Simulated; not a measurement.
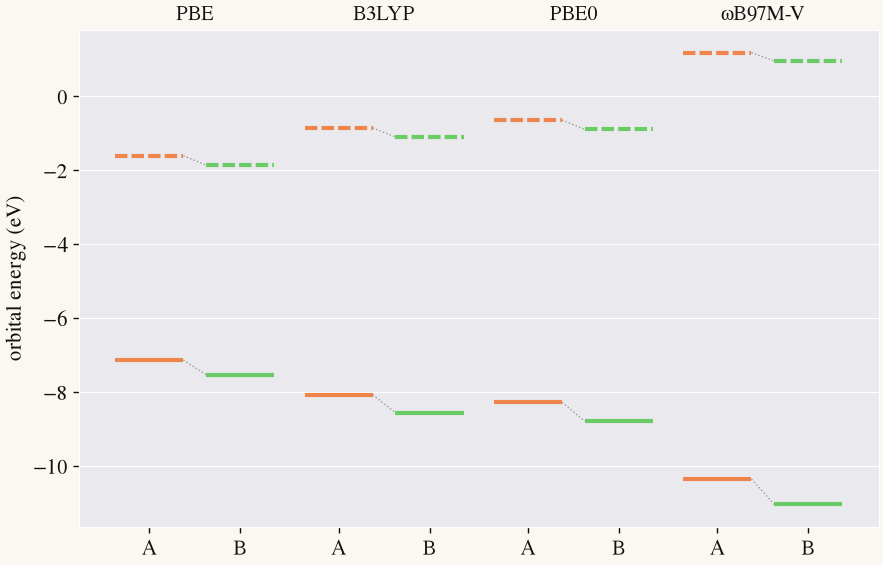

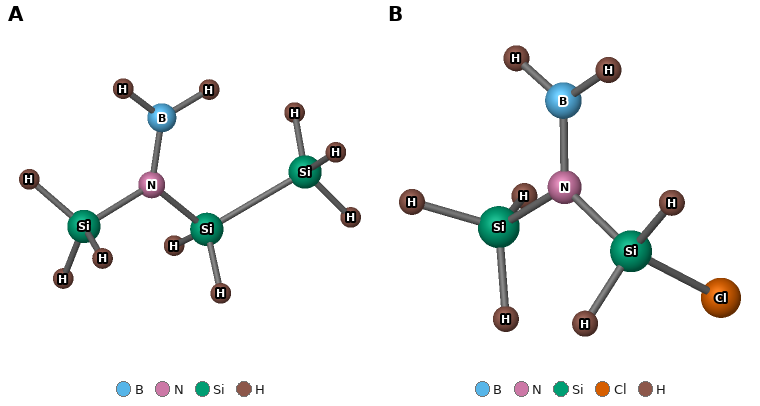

One change: A, BSi₃NH₁₀ (SMILES BN([SiH3])[SiH2][SiH3]), becomes B, BSi₂NH₇Cl (SMILES BN([SiH3])[SiH2]Cl). SiH₃ on Si is replaced by Cl. HOMO (solid) and LUMO (dashed) computed in def2-TZVPP at PBE0-D4/def2-TZVP geometries, both minima by their frequencies, gas phase. Empty levels above zero depend strongly on the basis.

> What does the change do to HOMO and LUMO?

PBE: the HOMO falls by 0.40 eV, the LUMO falls by 0.26 eV, and the separation goes from 5.53 to 5.67 eV. B3LYP: the HOMO falls by 0.48 eV, the LUMO falls by 0.25 eV, and the separation goes from 7.22 to 7.46 eV. PBE0: the HOMO falls by 0.52 eV, the LUMO falls by 0.25 eV, and the separation goes from 7.64 to 7.90 eV. ωB97M-V: the HOMO falls by 0.69 eV, the LUMO falls by 0.23 eV, and the separation goes from 11.54 to 12.00 eV.

> Do the functionals agree on the effect?

They agree on the direction for both levels; the HOMO shift lies between −0.69 and −0.40 eV and the LUMO shift between −0.26 and −0.23 eV, while the separations themselves differ by up to 6.3 eV between functionals.

Known limits of this run: one conformer of each flexible molecule.
